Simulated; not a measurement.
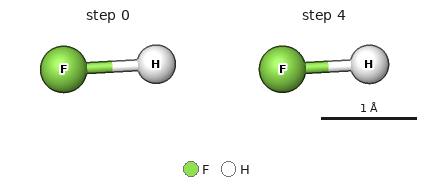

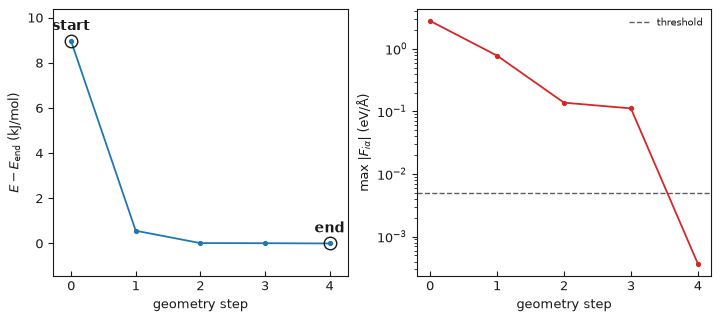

First and last geometry of a relaxation of HF, with the history of the run. Style: ball-and-stick. Shown at a tilt.

It is one of the separated products of a reaction.

Level of theory: RKS PBE0-D4/def2-TZVP.

The input:
```yaml
crystal:
  periodic: [false, false, false]
  atoms:
    - {symbol: F, position_ang: [0.904486, -0.950540, -1.766312]}
    - {symbol: H, position_ang: [0.624762, -0.012693, -1.729100]}
basis:
  gaussian: {orbitals: def2-TZVP}
hamiltonian: {xc: pbe0, dispersion: d4}
relax: {f_tol: 0.005, max_steps: 200}
```

Did the run converge, and what did it change?

It converged. The largest moves after the best rigid fit, 0.030 Å, are those of F1 and H2. Largest moves by element: F 0.030 Å, H 0.030 Å. Some distances before and after: F1–H2 0.979 → 0.920 Å. The energy falls by 8.96 kJ/mol in 4 geometry steps. Largest force component: 2.8 eV/Å at the start, 0.00037 eV/Å at the end. The run took of the order of 1.2 core-seconds on a shared host.

```tsv
step	E − E(0), kJ/mol	largest force component, eV/Å
0	0.00	2.7950
1	-8.40	0.7799
2	-8.95	0.1381
3	-8.95	0.1118
4	-8.96	0.0004
```
